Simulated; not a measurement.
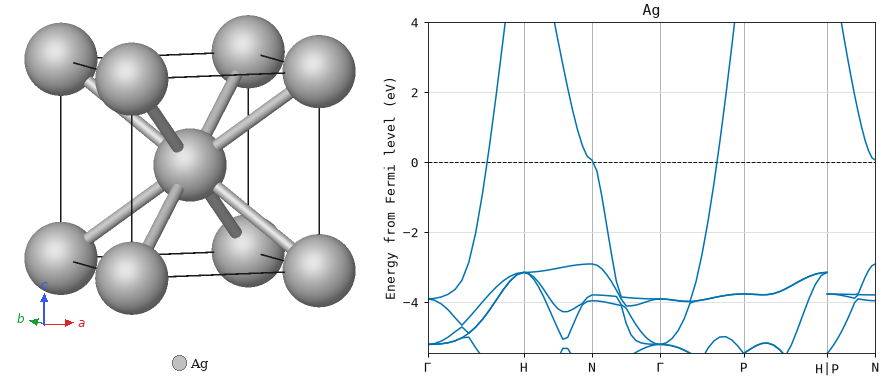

Band structure, beside the structure. Energies are counted from the Fermi level.

System: Ag, space group Im-3m, 1 atom in the cell, bcc type.

```cif
data_structure
_symmetry_space_group_name_H-M 'Im-3m'
_symmetry_Int_Tables_number 229
_cell_length_a 3.2688
_cell_length_b 3.2688
_cell_length_c 3.2688
_cell_angle_alpha 90.000
_cell_angle_beta 90.000
_cell_angle_gamma 90.000
_cell_volume 34.93
loop_
_atom_site_label
_atom_site_type_symbol
_atom_site_symmetry_multiplicity
_atom_site_Wyckoff_symbol
_atom_site_fract_x
_atom_site_fract_y
_atom_site_fract_z
_atom_site_occupancy
Ag1 Ag 2 a 0.00000 0.00000 0.00000 1
```

Level of theory: DFT r2SCAN, scalar-relativistic, plane waves, PAW, no spin polarisation, 18×18×18 k mesh.

> Does this material conduct, going by its bands?

A metal: 1 band crosses the Fermi level along this path.

> Which levels at N lie nearest to the Fermi level?

At N the nearest levels lie 2.90 eV below and 0.06 eV above the Fermi level.

The r2SCAN single point behind this took 23 s of wall time on 2 threads (processor not recorded). The program was a development build.
